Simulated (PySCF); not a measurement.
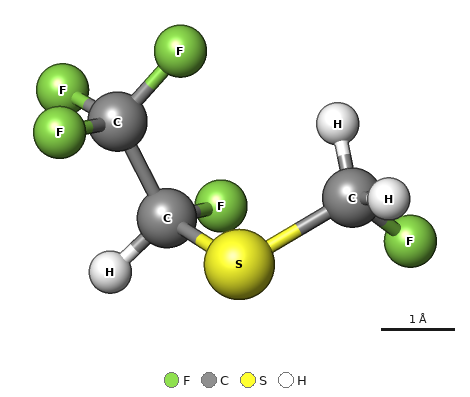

Fig. 1: The structure as given in the input (ball-and-stick view, seen at a tilt). Bond lengths as drawn: C–C 1.54 Å, C–F 1.33 to 1.35 Å, C–H 1.09 to 1.10 Å and C–S 1.82 to 1.83 Å.

## C3H3F5S: spin–spin coupling calculation

- system: C3H3F5S
- method: KT3/def2-SVPD indirect spin-spin coupling, non-relativistic, gas phase (PySCF 2.14.0)

The geometry comes from this level: GFN2-xTB.

Input file:
```
{"job": {"kind": "j", "xc": "KT3", "basis": "def2-SVPD"}, "charge": 0, "multiplicity": 1}
F      2.541583    -0.664767     1.050191
C      1.948942    -0.010833     0.024542
S      0.755077     1.226738     0.630700
C     -0.731011     0.188388     0.907698
F     -0.410648    -1.020216     1.425462
C     -1.528885    -0.018629    -0.389653
F     -0.828519    -0.642921    -1.340666
F     -1.918679     1.155624    -0.890079
F     -2.629613    -0.742114    -0.172887
H      2.716859     0.548189    -0.515899
H      1.453263    -0.744582    -0.613112
H     -1.367170     0.724436     1.622395
```

The first line tells a small driver script what to run in PySCF; the rest is the geometry in Å.

Command:
```bash
OMP_NUM_THREADS=1 python <driver script> task.json out
```

What the program printed:
```
coarse grid: 12176 points
cycle   1  E = -1022.9579776486  dE =  1.301e+00  |g| = 1.221e+00  |ddm| = 4.533e+00
cycle   2  E = -1022.1703981106  dE =  7.876e-01  |g| = 2.511e+00  |ddm| = 2.947e+00
cycle   3  E = -1023.2000752314  dE = -1.030e+00  |g| = 1.621e-01  |ddm| = 2.133e+00
cycle   4  E = -1023.2037611325  dE = -3.686e-03  |g| = 1.135e-01  |ddm| = 3.731e-01
cycle   5  E = -1023.2063816094  dE = -2.620e-03  |g| = 2.486e-02  |ddm| = 1.345e-01
cycle   6  E = -1023.2065097357  dE = -1.281e-04  |g| = 6.289e-03  |ddm| = 3.556e-02
cycle   7  E = -1023.2065172414  dE = -7.506e-06  |g| = 2.057e-03  |ddm| = 9.804e-03
final grid: 119512 points
cycle   8  E = -1023.4631644013  dE =  4.208e-05  |g| = 4.462e-02  |ddm| = 1.792e-01
cycle   9  E = -1023.4623803987  dE =  7.840e-04  |g| = 8.183e-02  |ddm| = 9.010e-02
cycle  10  E = -1023.4634761956  dE = -1.096e-03  |g| = 5.019e-03  |ddm| = 6.299e-02
cycle  11  E = -1023.4634815607  dE = -5.365e-06  |g| = 7.617e-04  |ddm| = 6.530e-03
cycle  12  E = -1023.4634816763  dE = -1.156e-07  |g| = 1.638e-04  |ddm| = 9.209e-04
cycle  13  E = -1023.4634816812  dE = -4.891e-09  |g| = 6.655e-05  |ddm| = 2.947e-04
cycle  14  E = -1023.4634816821  dE = -9.175e-10  |g| = 1.786e-05  |ddm| = 9.915e-05
```

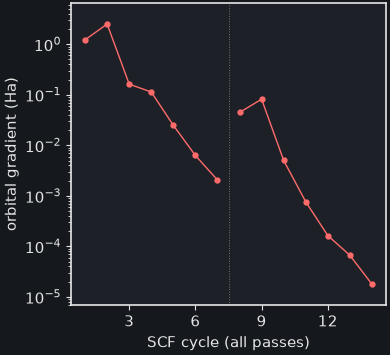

Fig. 2: Convergence of the self-consistent field: orbital gradient against the SCF cycle. The dotted line marks the change from a coarse to the final integration grid. The first 7 cycles use a coarse grid, the final grid takes over at cycle 8, and the field converges after 14 cycles in all.

```
converged SCF energy = -1023.4634816821

Indirect spin-spin couplings (Hz)
  i      j    bonds     total        FC       PSO       DSO        SD
  0 F    1 C    1   -379.182  -389.846     0.309     0.928     9.427
  0 F    2 S    2     37.697    21.304     9.013    -0.001     7.380
  0 F    3 C    3     -4.735    -4.246    -0.301     0.006    -0.194
  0 F    4 F    4     24.826     9.906     9.999     0.779     4.142
  0 F    5 C    4      6.690     6.760     0.033    -0.082    -0.021
  0 F    6 F    5      9.202     7.718     0.725    -0.187     0.946
  0 F    7 F    5     10.687    10.644     1.457    -0.925    -0.489
  0 F    8 F    5      1.316     2.004     0.187    -0.778    -0.098
  0 F    9 H    2     64.750    63.038     5.483    -0.942    -2.829
  0 F   10 H    2     70.164    68.491     5.103    -0.639    -2.792
  0 F   11 H    4      0.436     0.897     0.717    -1.008    -0.169
  1 C    4 F    3     22.243    21.891     0.023     0.241     0.088
  1 C    6 F    4     18.488    18.437    -0.306     0.325     0.032
  1 C    7 F    4      2.061     2.064     0.188    -0.088    -0.103
  1 C    8 F    4     -0.452    -0.274     0.016    -0.193    -0.001
  1 C    9 H    1    215.538   214.705    -0.343     1.176         -
  1 C   10 H    1    221.780   220.981    -0.502     1.302         -
  1 C   11 H    3      4.662     4.935     0.099    -0.372         -
  2 S    4 F    2     16.018     9.100     1.389     0.015     5.513
  2 S    6 F    3     -0.959     0.328    -1.329     0.029     0.012
  2 S    7 F    3      5.780     5.454     0.377     0.041    -0.092
  2 S    8 F    3      0.580    -2.111     0.893    -0.084     1.882
  2 S    9 H    2      7.586     7.996    -0.410     0.000         -
  2 S   10 H    2     -0.755    -0.334    -0.423     0.002         -
  2 S   11 H    2      5.749     5.947    -0.222     0.025         -
  3 C    4 F    1   -409.716  -421.902     1.079     1.280     9.827
  3 C    6 F    2     61.885    60.821    -0.892     0.276     1.680
  3 C    7 F    2     88.080    90.467    -2.454     0.319    -0.253
  3 C    8 F    2     62.037    62.843    -1.595     0.256     0.533
  3 C    9 H    3      8.823     9.055     0.095    -0.327         -
  3 C   10 H    3      6.177     6.118    -0.321     0.380         -
  3 C   11 H    1    220.745   219.820    -0.671     1.595         -
  4 F    5 C    2     59.977    62.082    -2.946     0.460     0.380
  4 F    6 F    3    -18.192    -8.294    -9.613     0.394    -0.679
  4 F    7 F    3     -8.012   -12.247   -10.938    -1.322    16.495
  4 F    8 F    3    -16.729    -6.019   -10.259     0.445    -0.896
  4 F    9 H    4     -1.155    -0.452     0.870    -1.289    -0.284
  4 F   10 H    4      2.587     2.089    -0.785     1.379    -0.095
  4 F   11 H    2     58.823    55.952     5.975    -0.236    -2.868
  5 C    6 F    1   -443.521  -420.957   -29.479     1.669     5.246
  5 C    7 F    1   -431.004  -407.641   -30.378     1.624     5.391
  5 C    8 F    1   -459.913  -436.078   -30.575     1.613     5.127
  5 C    9 H    4     -0.663    -0.606     0.070    -0.127         -
  5 C   10 H    4      0.628     0.538    -0.278     0.368         -
  5 C   11 H    2     -3.651    -3.918    -0.250     0.517         -
  6 F    7 F    2    312.854   286.376   -19.158     0.093    45.543
  6 F    8 F    2    281.781   282.410   -42.566     0.063    41.875
  6 F    9 H    5      0.753     0.851    -0.078    -0.032     0.012
  6 F   10 H    5      0.580     0.173    -2.919     2.895     0.431
  6 F   11 H    3     25.514    26.269     1.031    -1.841     0.055
  7 F    8 F    2    299.504   285.903   -29.335    -0.045    42.981
  7 F    9 H    5     -0.594    -0.327     0.388    -0.584    -0.070
  7 F   10 H    5     -0.251    -0.252     0.377    -0.261    -0.116
  7 F   11 H    3     -0.883    -0.610    -0.306     0.614    -0.580
  8 F    9 H    5      1.495     1.877     0.817    -1.187    -0.012
  8 F   10 H    5      2.454     2.557     0.438    -0.457    -0.085
  8 F   11 H    3     -0.250    -0.525     0.211     0.461    -0.398
  9 H   10 H    2    -12.988   -12.788     1.503    -1.703         -
  9 H   11 H    4      0.151     1.002     1.038    -1.889         -
 10 H   11 H    4     -1.372    -0.779     0.915    -1.508         -
```

Results in brief:

| quantity | value |
| --- | --- |
| outcome | converged |
| total energy | −1023.463482 hartree |
| HOMO | −6.79 eV |
| LUMO | −1.28 eV |
| dipole moment | 1.04 D |
| hardware | 1 CPU thread, shared host |
| wall time | 37 s |
| peak memory | 0.71 GiB |

Settings chosen away from the usual ones: KT3/def2-SVPD.

Hardware used: one thread of Intel Xeon 6975P-C. The machine was shared with other jobs.
